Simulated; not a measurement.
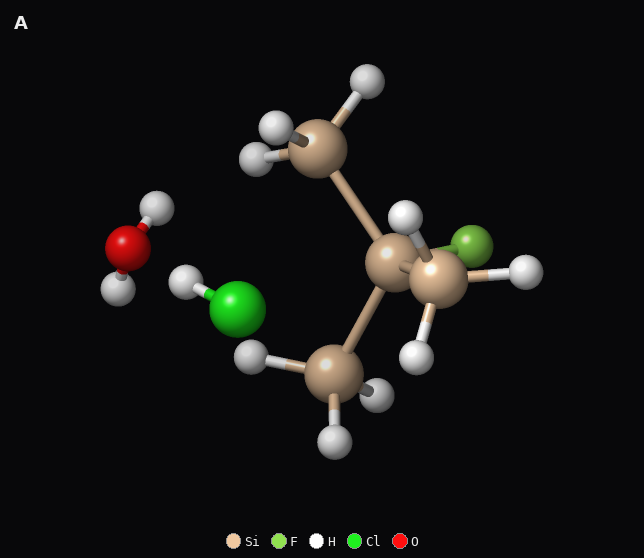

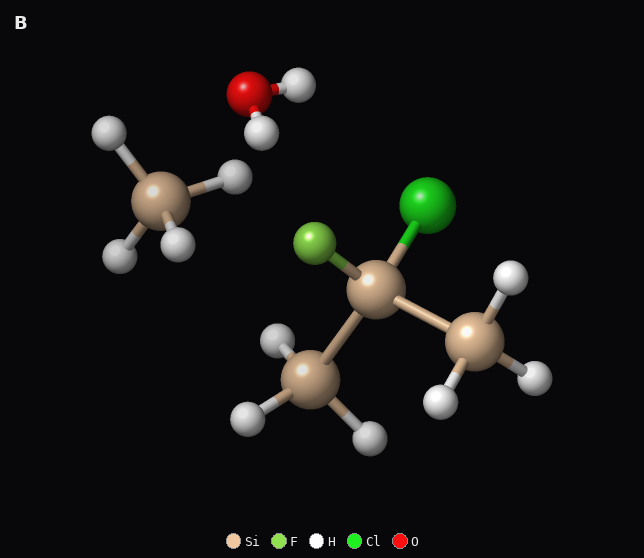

2 stationary structures of one formula. Geometries: PBE0-D4/def2-TZVP. Electronic energies: RHF-CCSD(T) (frozen core)/def2-TZVPP, without zero-point energy. Each is one conformer, not always the lowest.

**Which structure is the most stable?**

B is lowest; A lies 89.1 kJ/mol above it (a minimum).

Give E(B) − E(A) in kJ/mol at these levels too: RHF-CCSD(T) (frozen core)/def2-TZVPP; ωB97M-V/def2-SVP; direct RPA on PBE orbitals (frozen core)/def2-TZVPP; RHF-MP2 (frozen core)/def2-QZVPP; PBE-D4/def2-TZVPP; PBE0-D4/def2-TZVP; SPW92 (LDA)/def2-SVP; PBE0-D4/def2-TZVPP.

```tsv
level	E(B) − E(A) (kJ/mol)
RHF-CCSD(T) (frozen core)/def2-TZVPP	−89.1
ωB97M-V/def2-SVP	−75.6
direct RPA on PBE orbitals (frozen core)/def2-TZVPP	−93.0
RHF-MP2 (frozen core)/def2-QZVPP	−92.1
PBE-D4/def2-TZVPP	−62.7
PBE0-D4/def2-TZVP	−73.5
SPW92 (LDA)/def2-SVP	−31.2
PBE0-D4/def2-TZVPP	−71.7
```

Time and hardware: 16 timed runs behind this (inputs of 19 atoms) needed 1.7 s to 4.2 min of wall time each (median 13 s), on 4 threads of AMD EPYC 7R13, plus one NVIDIA H100 GPU for 12 of the runs. The hosts and some GPUs were shared with other jobs. The program was a development build.
